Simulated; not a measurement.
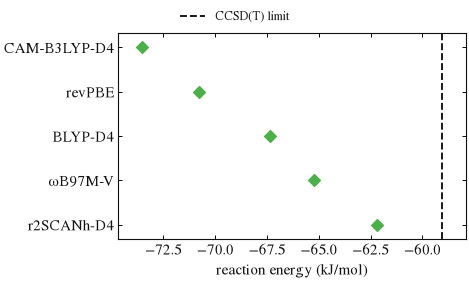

Electronic reaction energy of CH₉AlSSi₂ ([SiH3][CH2][AlH][S][SiH3]) + HF (F) → CH₆AlFSi ([F][AlH][CH2][SiH3]) + SiH₄S ([SiH3]S) (SMILES in brackets) at several levels (functionals in def2-TZVPP unless a basis is named), isolated molecules at PBE0-D4 triple-zeta geometries, minima by their frequencies, no zero-point or thermal terms. The line is frozen-core CCSD(T) at the basis limit (MP2 extrapolated from triple and quadruple zeta, plus CCSD(T) less MP2 in a smaller set). No dispersion term is added to revPBE.

### What range do the values span, the line included?

From −73.5 kJ/mol (CAM-B3LYP-D4) to −59.1 kJ/mol (CCSD(T) limit).

### Give the values.

```tsv
level	kJ/mol	less CCSD(T) limit
CAM-B3LYP-D4	−73.5	−14.5
revPBE	−70.8	−11.8
BLYP-D4	−67.4	−8.3
ωB97M-V	−65.2	−6.2
r2SCANh-D4	−62.2	−3.1
CCSD(T) limit	−59.1	0.0
```

Known limits of this run: one conformer of each flexible molecule.
